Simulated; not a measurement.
**C3H9CuOS (Cu(SMe2)(OMe)): density, localisation and related maps**

The calculation's input:

```
crystal:
  periodic: [false, false, false]
  atoms:
    - {symbol: Cu, position_ang: [0.032663, 0.412279, -0.660932]}
    - {symbol: S, position_ang: [0.045946, 0.185246, 1.459411]}
    - {symbol: C, position_ang: [1.396511, -0.983806, 1.830199]}
    - {symbol: C, position_ang: [-1.387932, -0.870314, 1.857402]}
    - {symbol: H, position_ang: [1.295314, -1.898168, 1.228916]}
    - {symbol: H, position_ang: [1.393297, -1.222073, 2.904333]}
    - {symbol: H, position_ang: [2.334507, -0.476007, 1.568833]}
    - {symbol: H, position_ang: [-1.373508, -1.789188, 1.254656]}
    - {symbol: H, position_ang: [-1.383455, -1.108847, 2.931505]}
    - {symbol: H, position_ang: [-2.286039, -0.287154, 1.613782]}
    - {symbol: O, position_ang: [0.021174, 0.476479, -2.430358]}
    - {symbol: C, position_ang: [-0.013844, 1.626267, -3.196096]}
    - {symbol: H, position_ang: [-0.930675, 2.246764, -3.050436]}
    - {symbol: H, position_ang: [0.007538, 1.372404, -4.279815]}
    - {symbol: H, position_ang: [0.848504, 2.316109, -3.031399]}
basis:
  gaussian: {orbitals: def2-TZVP, initial_orbitals: start.molden}
hamiltonian: {xc: pbe0, dispersion: d4}
scf: {omitted_lower_state_checks: [starts]}
output: {orbitals: {seedname: orbitals}}
```

Run with:

```sh
dft run in.yaml --threads 4 --pin off --events-out ev --progress --plain --max-ram 8704MiB
```

Geometry: r2SCAN-D4/def2-SVP.

Level of theory: RKS PBE0-D4/def2-TZVP.

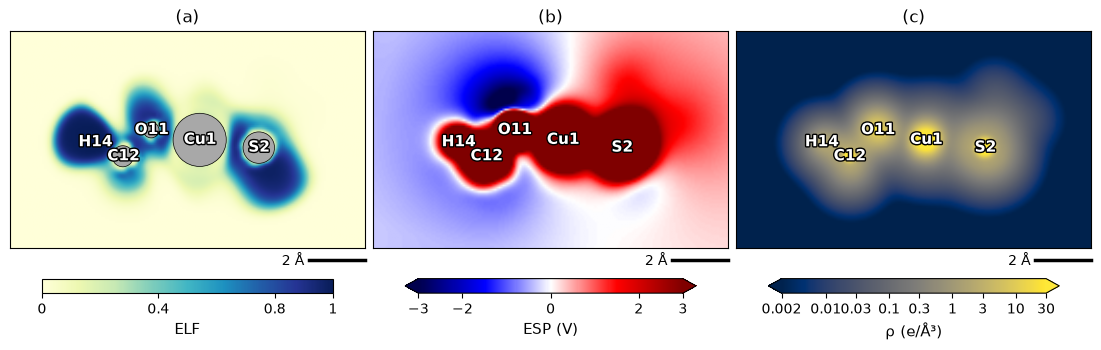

Figure 1. (a) ELF; (b) electrostatic potential; (c) total electron density on the plane of atoms O11, C12 and H14. Grey discs cover the atomic cores in the ELF map.

Read the bonding off the picture.

- The plane passes through Cu, S, O, C and H nuclei.
- C–O (1.38 Å): ρ is about 2.2 e/Å³ halfway, with its minimum of 1.9 e/Å³ about 0.5 Å from C; the ELF peaks at about 0.85 between the atoms (a shared but strongly polarised pair).
- Cu–O (1.77 Å): ρ is about 0.92 e/Å³ halfway; the ELF peaks at about 0.85 in the valence shell of O, 0.6 Å from its nucleus, and is about 0.20 at the midpoint.
- Cu–S (2.13 Å): the density is about 0.73 e/Å³ at the midpoint; the ELF peaks at about 0.90 between the atoms.
- C–H (1.11 Å): ρ is about 2 e/Å³ halfway; the ELF climbs to about 1 towards the hydrogen, as it does in any bond to H; an ordinary covalent bond to hydrogen.
- In this plane, outside the dense part of the molecule, the potential is most negative (−3.5 V) near O11.

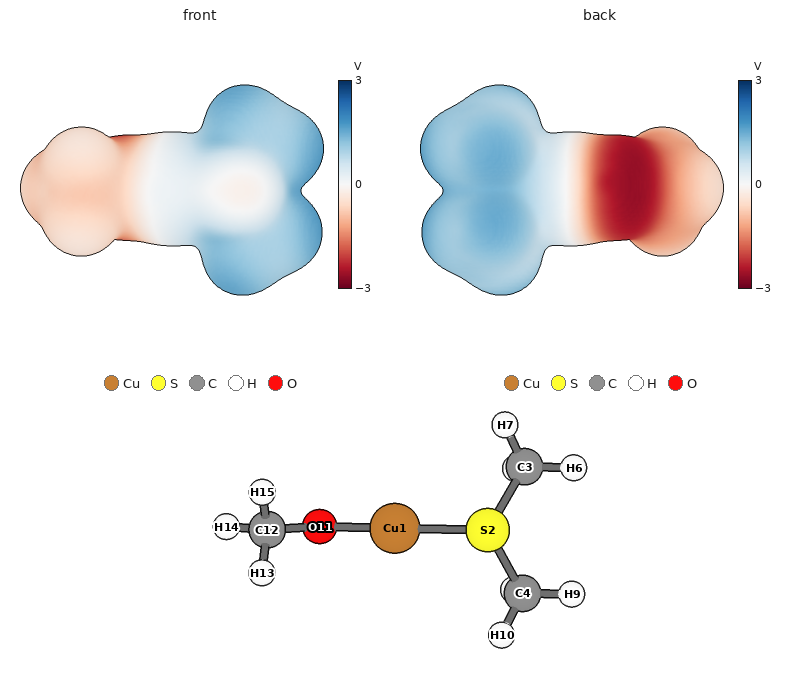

Figure 2. The electrostatic potential painted on the density surface at 0.002 e/bohr³, seen from the front and from behind; the colour scale runs from red (negative) to blue (positive). The bare structure is drawn below in the same view.

Where is the surface potential most negative and most positive?

The most negative region (about −2.6 V, or −60 kcal/mol for a unit charge) lies over O11, the most positive (about +1.6 V, or +37 kcal/mol for a unit charge) over H6 and H9. O11 is a likely acceptor of a hydrogen bond.

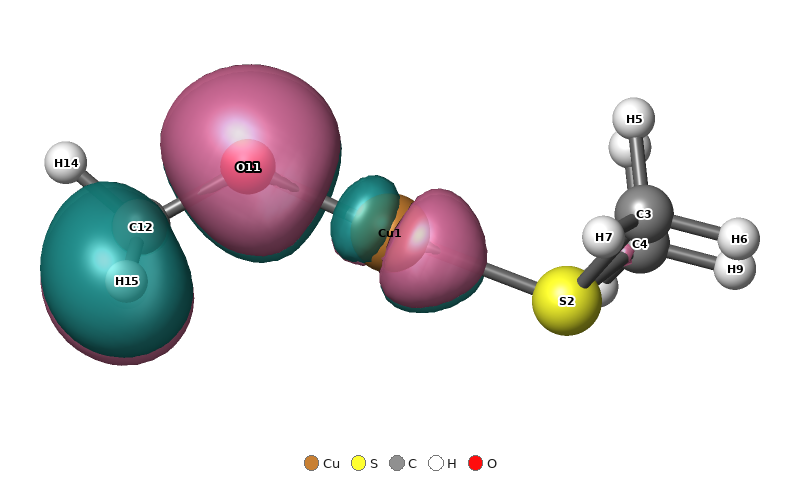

Figure 3. One frontier orbital at ±0.08 Å⁻³ᐟ² (teal and pink are the two phases), seen from one side.

Which orbital is it: HOMO or LUMO?

The HOMO, at −5.48 eV. By Hirshfeld shares it lies mainly on O11 (about 60 %), Cu1 (about 15 %), C12 (about 10 %) and H13 (about 5 %).

The PBE0-D4/def2-TZVP single point behind this (15 atoms in its input) took 6.5 s of wall time on 4 threads of Arm Neoverse V1. The host was shared, and the program was a development build.
